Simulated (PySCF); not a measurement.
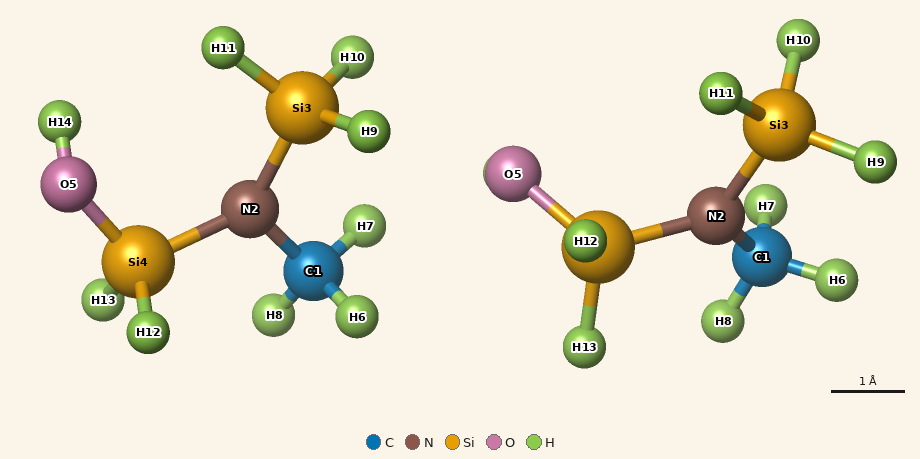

Two geometries of CH$_{9}$NOSi$_{2}$, drawn at one scale. One is the start of a relaxation, the other its converged end. Style: ball-and-stick. Shown at a tilt.

All numbers below come from PBE0-D3(BJ)/def2-SVP geometry optimisation, gas phase in PySCF 2.14.0, density-fitted response routines. 

> Which one is relaxed?

The right one is the relaxed one. The start comes from GFN2-xTB. Its atoms were then displaced at random by about 0.01 Å. After 19 geometry steps the energy has fallen by 34.9 kJ/mol. The atom that moves furthest after the best rigid fit is H14 (1.76 Å). By element the largest moves are H 1.76 Å, O 1.09 Å, Si 0.49 Å, C 0.29 Å, N 0.29 Å. Near-neighbour distances that change, for instance: Si4–O5 1.590 → 1.666 Å, Si3–H9 1.440 → 1.497 Å, C1–H8 1.059 → 1.102 Å, Si4–H12 1.446 → 1.483 Å. Among the angles between lasting bonds that change: N2–Si3–H10 105.7° → 111.6°, C1–N2–Si4 115.0° → 120.5°, N2–Si4–O5 111.1° → 115.3°. Among other motions, groups turn about N2–Si4 by about 65°, C1–N2 by about 40°, N2–Si3 by about 20°.

The PBE0-D3(BJ)/def2-SVP geometry optimisation behind this (14 atoms in its input) took 95 s on one thread of Arm Neoverse V2, with a peak memory of 0.52 GiB. The host was shared with other jobs.
